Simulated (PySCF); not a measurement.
# C3H12N2Si2 (SMILES NC[C@H]1[SiH2]CN[SiH2]1): what the fields show

```yaml
atoms:
  - { symbol: N, position_ang: [2.5277, -0.3392, -0.8832] }
  - { symbol: C, position_ang: [1.7823, -0.5126, 0.3554] }
  - { symbol: C, position_ang: [0.5345, 0.3492, 0.2991] }
  - { symbol: Si, position_ang: [-0.3942, 0.1104, -1.3442] }
  - { symbol: C, position_ang: [-2.1968, 0.2849, -0.7044] }
  - { symbol: N, position_ang: [-2.1687, 0.3712, 0.7439] }
  - { symbol: Si, position_ang: [-0.7625, 0.0120, 1.6479] }
  - { symbol: H, position_ang: [3.3663, -0.9108, -0.8885] }
  - { symbol: H, position_ang: [2.8125, 0.6296, -0.9813] }
  - { symbol: H, position_ang: [1.5066, -1.5690, 0.4158] }
  - { symbol: H, position_ang: [2.3753, -0.2723, 1.2564] }
  - { symbol: H, position_ang: [0.8504, 1.3933, 0.3754] }
  - { symbol: H, position_ang: [-0.2098, -1.2297, -1.9041] }
  - { symbol: H, position_ang: [-0.1117, 1.1354, -2.3551] }
  - { symbol: H, position_ang: [-2.8047, -0.5683, -1.0275] }
  - { symbol: H, position_ang: [-2.6857, 1.1784, -1.1076] }
  - { symbol: H, position_ang: [-3.0817, 0.3899, 1.1690] }
  - { symbol: H, position_ang: [-0.7115, 0.9312, 2.7896] }
  - { symbol: H, position_ang: [-0.6381, -1.3744, 2.1360] }
```

Geometry: GFN2-xTB.

All numbers below come from CAM-B3LYP/def2-SVPD, SCF density, gas phase (PySCF).

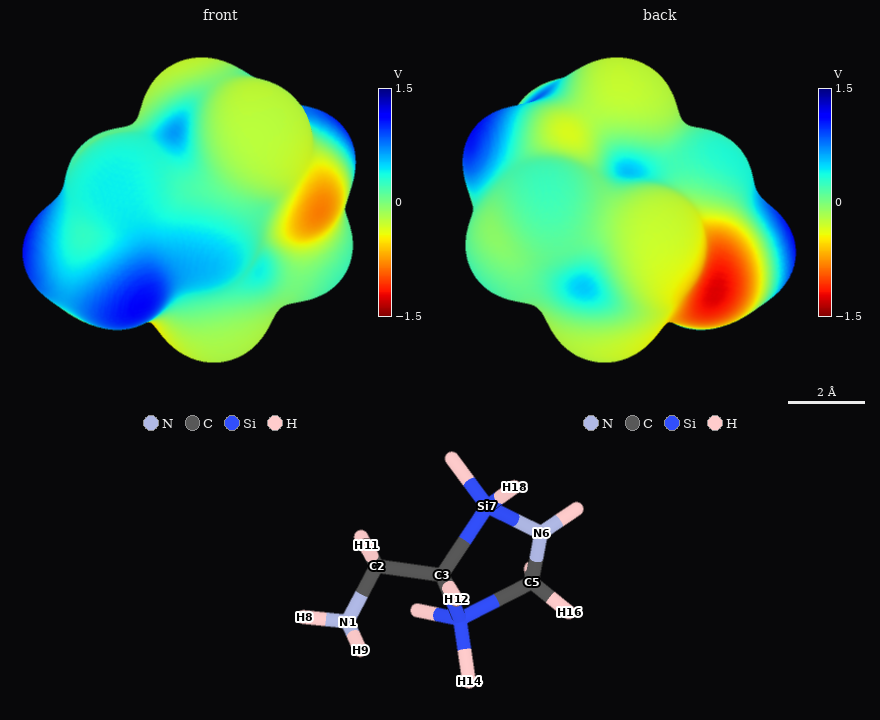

Figure 1. The electrostatic potential painted on the density surface at 0.001 e/bohr³, seen from the front and from behind; red is negative and blue positive. The bare structure is drawn below in the same view.

Q: Which sites attract a positive test charge, and which a negative one?

A: A positive charge is drawn to the negative regions and a negative charge to the positive ones. The most negative region (about −1.2 V, or −28 kcal/mol for a unit charge) lies over N1, the most positive (about +1.1 V, or +25 kcal/mol for a unit charge) over H8, H9 and H17. N1 is a likely acceptor of a hydrogen bond.

Q: How polar is the molecule by this calculation?

A: Its dipole moment is 0.94 D.

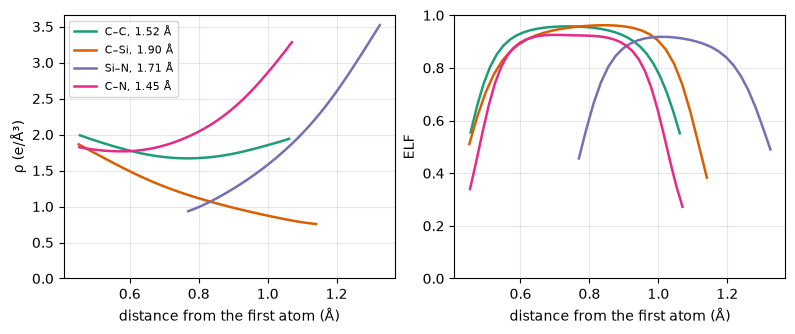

Figure 2. Electron density and electron localisation function along straight lines between neighbouring atoms. The curves leave out the atomic cores.

Q: What kind of bonding do the profiles show?

A: C–C (1.52 Å): ρ is about 1.7 e/Å³ halfway; the ELF peaks at about 0.95 between the atoms, as expected for localised, covalent bonding.
C–Si (1.90 Å): ρ at the midpoint is about 0.93 e/Å³; the ELF peaks at about 0.95 between the atoms, as expected for a shared electron pair.
Si–N (1.71 Å): ρ at the midpoint is about 1.1 e/Å³; the ELF peaks at about 0.90 between the atoms (a shared but strongly polarised pair).
C–N (1.45 Å): ρ at the midpoint is about 1.9 e/Å³; the ELF peaks at about 0.95 between the atoms, as expected for localised, covalent bonding.

Time and hardware: the TDDFT CAM-B3LYP/def2-SVPD run behind this (19 atoms in its input) needed 88 s of wall time on one thread of Arm Neoverse V1, with a peak memory of 1.1 GiB. The host was shared with other jobs, which can slow a run.
